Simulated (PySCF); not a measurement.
**CsO (doublet): density, localisation and related maps**

| atom | x (Å) | y (Å) | z (Å) |
| --- | --- | --- | --- |
| Cs | 0.0000 | 0.0000 | -0.2755 |
| O | 0.0000 | 0.0000 | 2.2895 |

Core potentials replace the inner electrons of Cs.

These are results of PBE0/def2-SVP, non-relativistic Hamiltonian with scalar-relativistic core potentials where named, at a bond length of 2.565 Å in PySCF 2.14.0, not measurements.

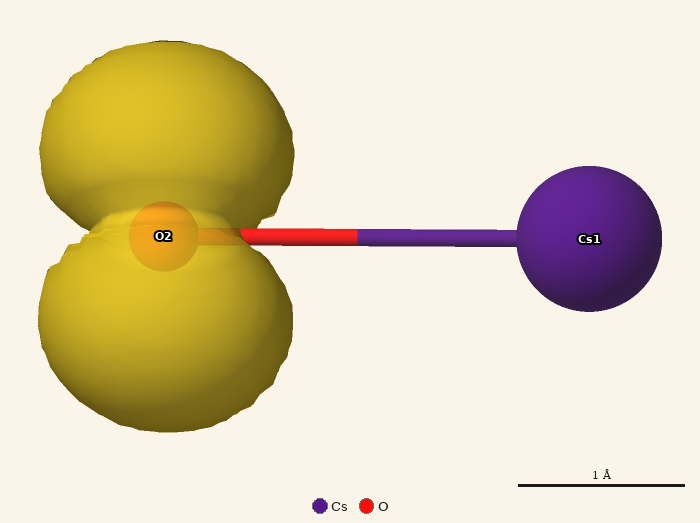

Figure 1. Isosurface of the spin density at +0.05 e/Å³ (yellow), seen from one side.

> Describe the spin distribution.

The unpaired spin (1 electron) lies mostly on O2 (about 1.0), in electrons by Hirshfeld's partition.

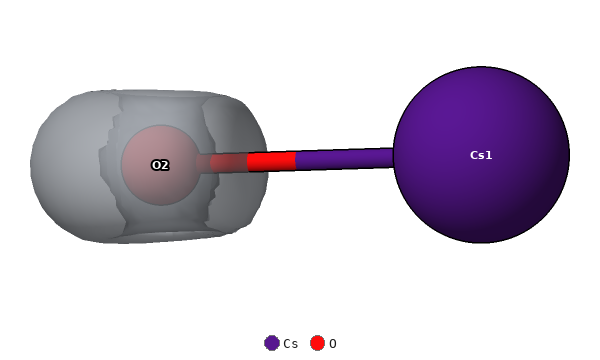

Figure 2. Isosurface of the electron localisation function at 0.8 (grey), seen from one side. Only the valence region is drawn (cores and ρ < 0.01 e/Å³ removed).

> What do the ELF domains correspond to?

The ELF exceeds this value in one region wrapped around O (its valence shell).


Cs–O (2.56 Å): the ELF is about 0.20 at the midpoint: a closed-shell, largely ionic contact.

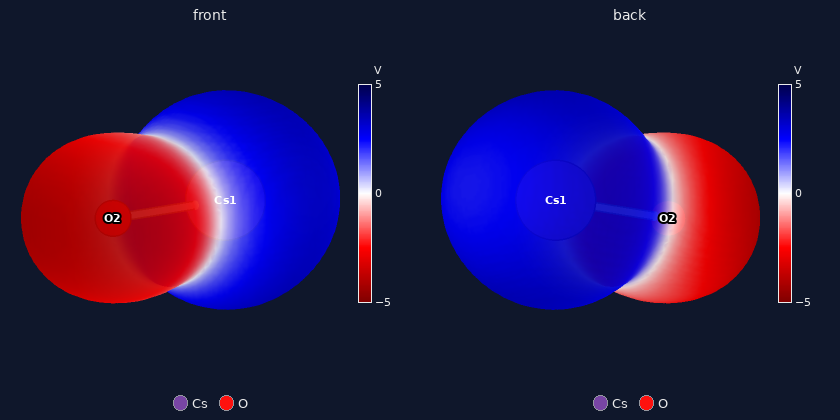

Figure 3. The electrostatic potential painted on the density surface at 0.004 e/bohr³, seen from the front and from behind; red is negative and blue positive.

> Which sites attract a positive test charge, and which a negative one?

A positive charge is drawn to the negative regions and a negative charge to the positive ones. The most negative region (about −4.1 V, or −95 kcal/mol for a unit charge) lies over O2, the most positive (about +3.4 V, or +78 kcal/mol for a unit charge) over Cs1. O2 is a likely acceptor of a hydrogen bond.

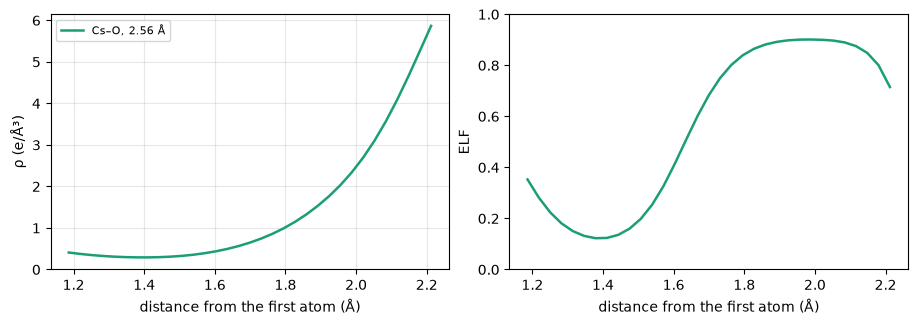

Figure 4. Electron density and ELF along straight lines between neighbouring atoms. The curves leave out the atomic cores.

> What kind of bonding do the profiles show?

Cs–O (2.56 Å): ρ at the midpoint is about 0.33 e/Å³, with its minimum of 0.29 e/Å³ about 1.4 Å from Cs; the ELF is about 0.20 at the midpoint; an ionic contact with no shared pair.
